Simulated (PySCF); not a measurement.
# BF (SMILES [B]F) at CCSDT/STO-3G

Aim: the vertical singlet–triplet gap of BF at CCSDT/STO-3G, from 2 runs. Input form: a Python script.

The results are computed with PySCF 2.14.0.

## 1. The molecule

The species is BF (2 atoms), meant as a singlet with charge 0. As SMILES, `[B]F`. The shape is that of a PBE0-D4/def2-TZVP optimisation.

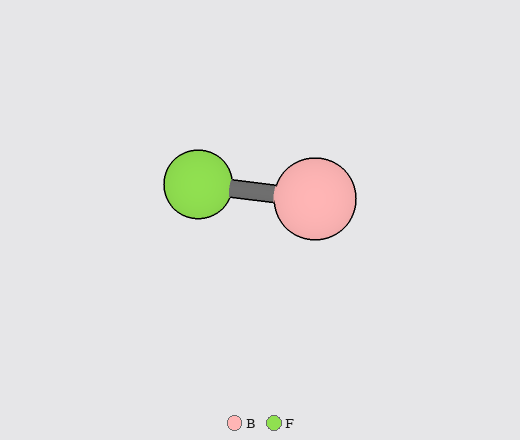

Viewed from a chosen angle; boron pink, fluorine green.

## 2. A single-point energy at CCSDT/STO-3G

The input, input.xyz:

```xyz
2

B      0.000000     0.000000    -0.009350
F      0.000000     0.000000     1.253740
```

The input, job.py:

```python
# 13768-60-0
from pyscf import gto, cc

molecule = gto.M(
    atom='input.xyz',
    max_memory=1860,
    spin=0,
    verbose=3,
    charge=0,
    basis='sto-3g',
)

mf = molecule.RHF()
mf.conv_tol = 1e-10
mf.kernel()
if not mf.converged:
    mf = mf.newton().run(mf.mo_coeff, mf.mo_occ)

mycc = cc.CCSDT(mf, frozen=2)
mycc.kernel()
e_tot = mycc.e_tot
print('E(%s) = %.9f' % ('CCSDT', e_tot))
```

Run with:

```sh
$ OMP_NUM_THREADS=1 python job.py
```

The log of the run:

```text
converged SCF energy = -122.35613445426
_make_eris_incore_RCCSDT

WARN: A large `blksize` is being used, which may cause large memory consumption
      for storing contraction intermediates. If memory is sufficient, consider using
      `pyscf.cc.rccsdt_highm.RCCSDT` instead.

WARN: A large `blksize_oovv` is being used, which may cause large memory consumption
      for storing contraction intermediates. If memory is sufficient, consider using
      `pyscf.cc.rccsdt_highm.RCCSDT` instead.

WARN: A large `blksize_oooo` is being used, which may cause large memory consumption
      for storing contraction intermediates. If memory is sufficient, consider using
      `pyscf.cc.rccsdt_highm.RCCSDT` instead.

RCCSDT converged
E(RCCSDT) = -122.4410383469942   E_corr = -0.08490389273406274
E_corr(same-spin) = -0.0161853295182868
E_corr(oppo-spin) = -0.068718563215776
E(CCSDT) = -122.441038347
```

It took 1.3 s on 1 thread of Intel Xeon Platinum 8375C at 2.90GHz (Ice Lake), shared host; peak memory 0.12 GiB.

## 3. The triplet at the same level

The input, job.py:

```python
from pyscf import gto, cc

mol = gto.Mole()
mol.atom = '''
B    0.000000   0.000000  -0.009350
F    0.000000   0.000000   1.253740
'''
mol.max_memory = 1860
mol.charge = 0
mol.spin = 2
mol.verbose = 4
mol.basis = 'sto-3g'
mol.build()

mf = mol.UHF()
mf.conv_tol = 1e-10
mf.kernel()
if not mf.converged:
    mf = mf.newton().run(mf.mo_coeff, mf.mo_occ)

mycc = cc.CCSDT(mf, frozen=2)
mycc.kernel()
energy = mycc.e_tot
print('E(%s) = %.9f' % ('CCSDT', energy))
```

Run with:

```sh
$ OMP_NUM_THREADS=1 python job.py
```

The log of the run:

```text
PySCF version 2.14.0

[INPUT] num. atoms = 2
[INPUT] num. electrons = 14
[INPUT] charge = 0
[INPUT] spin (= nelec alpha-beta = 2S) = 2
[INPUT] symmetry False subgroup None
[INPUT] Mole.unit = angstrom
[INPUT] Symbol           X                Y                Z      unit          X                Y                Z       unit  Magmom
[INPUT]  1 B      0.000000000000   0.000000000000  -0.009350000000 AA    0.000000000000   0.000000000000  -0.017668939265 Bohr   0.0
[INPUT]  2 F      0.000000000000   0.000000000000   1.253740000000 AA    0.000000000000   0.000000000000   2.369225231412 Bohr   0.0

nuclear repulsion = 18.8529514851673
number of shells = 6
number of NR pGTOs = 30
number of NR cGTOs = 10
basis = sto-3g
ecp = {}

******** <class 'pyscf.scf.uhf.UHF'> ********
method = UHF
initial guess = minao
damping factor = 0
level_shift factor = 0
DIIS = <class 'pyscf.scf.diis.CDIIS'>
diis_start_cycle = 1
diis_space = 8
diis_damp = 0
SCF conv_tol = 1e-10
SCF conv_tol_grad = None
SCF max_cycles = 50
direct_scf = True
direct_scf_tol = 1e-13
number electrons alpha = 8  beta = 6
Set gradient conv threshold to 1e-05
init E= -122.349387271561

[... the frontier-level lines of each cycle are left out ...]



cycle= 1 E= -122.216106788846  delta_E= 0.133  |g|= 0.209  |ddm|= 1.65
cycle= 2 E= -122.257798005466  delta_E= -0.0417  |g|= 0.0653  |ddm|= 0.376
cycle= 3 E= -122.262804328985  delta_E= -0.00501  |g|= 0.0294  |ddm|= 0.103
cycle= 4 E= -122.264455435952  delta_E= -0.00165  |g|= 0.0114  |ddm|= 0.0819
cycle= 5 E= -122.264740154982  delta_E= -0.000285  |g|= 0.00336  |ddm|= 0.0377
cycle= 6 E= -122.264770410295  delta_E= -3.03e-05  |g|= 0.00112  |ddm|= 0.0136
cycle= 7 E= -122.264773058995  delta_E= -2.65e-06  |g|= 0.000359  |ddm|= 0.00313
cycle= 8 E= -122.264773454541  delta_E= -3.96e-07  |g|= 3.05e-05  |ddm|= 0.00164
cycle= 9 E= -122.264773456548  delta_E= -2.01e-09  |g|= 6.78e-06  |ddm|= 0.000121
cycle= 10 E= -122.264773456629  delta_E= -8.06e-11  |g|= 1.53e-06  |ddm|= 1.9e-05
Extra cycle  E= -122.264773456631  delta_E= -2.07e-12  |g|= 5.29e-07  |ddm|= 2.21e-06
converged SCF energy = -122.264773456631  <S^2> = 2.0100484  2S+1 = 3.0066915

******** <class 'pyscf.cc.uccsdt.UCCSDT'> ********
UCCSDT nocc = (np.int64(6), np.int64(4)), nmo = (8, 8)
Allocating only the i<=j<=k part of the T3 amplitude in memory
frozen orbitals 2
max_cycle = 50
conv_tol = 1e-07
conv_tol_normt = 1e-06
diis with the T3 amplitude
diis_space = 6
diis_start_cycle = 0
diis_start_energy_diff = 1e+09
einsum_backend: numpy
_make_eris_incore_UCCSDT
blksize_o_aaa     6    blksize_v_aaa     4
blksize_o_aab     6    blksize_v_aab     4

WARN: A large `blksize_v_aaa` is being used, which may cause large memory consumption
      for storing contraction intermediates. If memory is sufficient, consider using
      `pyscf.cc.uccsdt_highm.UCCSDT` instead.

WARN: A large `blksize_v_aab` is being used, which may cause large memory consumption
      for storing contraction intermediates. If memory is sufficient, consider using
      `pyscf.cc.uccsdt_highm.UCCSDT` instead.

Approximate memory usage estimate
    T3 memory                5.38 KB
    R3 memory                5.38 KB
    ERIs memory              96.0 KB
    T1-ERIs memory           96.0 KB
    Intermediates memory     96.0 KB
    Block workspace           108 KB
Total estimated memory        412 KB
Init t2, MP2 energy = -0.037801118586792
Init E_corr(UCCSDT) = -0.0378011185870579
cycle =  1  E_corr(UCCSDT) = -0.039994003923  dE = -2.192885336113e-03  norm(d tamps) = 7.49341559e-02
cycle =  2  E_corr(UCCSDT) = -0.047578362935  dE = -7.584359011583e-03  norm(d tamps) = 4.25842979e-02
cycle =  3  E_corr(UCCSDT) = -0.047466152472  dE =  1.122104628321e-04  norm(d tamps) = 2.31150399e-02
cycle =  4  E_corr(UCCSDT) = -0.050337960751  dE = -2.871808279246e-03  norm(d tamps) = 1.22507097e-02
cycle =  5  E_corr(UCCSDT) = -0.050455038419  dE = -1.170776681275e-04  norm(d tamps) = 4.19799290e-03
cycle =  6  E_corr(UCCSDT) = -0.050475932153  dE = -2.089373405923e-05  norm(d tamps) = 2.97676100e-03
cycle =  7  E_corr(UCCSDT) = -0.050588382368  dE = -1.124502143109e-04  norm(d tamps) = 1.19387068e-03
cycle =  8  E_corr(UCCSDT) = -0.050583146298  dE =  5.236069805459e-06  norm(d tamps) = 3.71291653e-04
cycle =  9  E_corr(UCCSDT) = -0.050590820168  dE = -7.673870334457e-06  norm(d tamps) = 1.55610550e-04
cycle = 10  E_corr(UCCSDT) = -0.050586963531  dE =  3.856636964096e-06  norm(d tamps) = 6.69520775e-05
cycle = 11  E_corr(UCCSDT) = -0.050588721341  dE = -1.757810262182e-06  norm(d tamps) = 2.02935406e-05
cycle = 12  E_corr(UCCSDT) = -0.050588613877  dE =  1.074645302399e-07  norm(d tamps) = 8.50580179e-06
cycle = 13  E_corr(UCCSDT) = -0.050588780944  dE = -1.670670262480e-07  norm(d tamps) = 3.81376814e-06
cycle = 14  E_corr(UCCSDT) = -0.050588720211  dE =  6.073348646218e-08  norm(d tamps) = 1.93041937e-06
cycle = 15  E_corr(UCCSDT) = -0.050588648562  dE =  7.164848800367e-08  norm(d tamps) = 1.19858125e-06
cycle = 16  E_corr(UCCSDT) = -0.050588627656  dE =  2.090559044626e-08  norm(d tamps) = 4.10652520e-07
UCCSDT converged
E(UCCSDT) = -122.3153620842873   E_corr = -0.05058862765642354
E_corr(same-spin) = -0.0111194067769041
E_corr(oppo-spin) = -0.0394692208795194
E(CCSDT) = -122.315362084
```

Wall time 0.97 s (1 thread of Intel Xeon Platinum 8375C at 2.90GHz (Ice Lake), shared host); peak memory 0.12 GiB.

## 4. Results

At CCSDT/STO-3G, 2 core orbitals frozen:

| quantity | value |
| --- | --- |
| singlet: total energy | -122.44104 Eh |
| singlet: dipole moment (Hartree–Fock density) | 1.10 D |
| singlet: HOMO energy (Hartree–Fock orbitals) | -7.61 eV |
| singlet: LUMO energy (Hartree–Fock orbitals) | 8.93 eV |
| singlet: HOMO–LUMO gap (Hartree–Fock orbitals) | 16.54 eV |
| singlet: correlation energy (2 core orbitals frozen) | -84.9 mEh |
| singlet: T1 diagnostic | 0.021 |
| triplet: total energy | -122.31536 Eh |
| triplet: dipole moment (Hartree–Fock density) | 0.71 D |
| triplet: HOMO energy (Hartree–Fock orbitals) (highest over α and β) | -4.71 eV |
| triplet: LUMO energy (Hartree–Fock orbitals) (lowest over α and β) | 6.75 eV |
| triplet: correlation energy (2 core orbitals frozen) | -50.6 mEh |
| triplet: ⟨S²⟩ of the reference determinant | 2.010 |
| triplet: T1 diagnostic | 0.020 |
| vertical energy of the triplet above the singlet | 3.420 eV |

In words: At this shape the triplet lies 3.42 eV (79 kcal/mol) above the singlet. In a minimal basis such a difference can be off by several eV, whatever the method. The T1 diagnostic (singlet) of 0.021 is above the customary mark for such species, so a single reference may not serve.
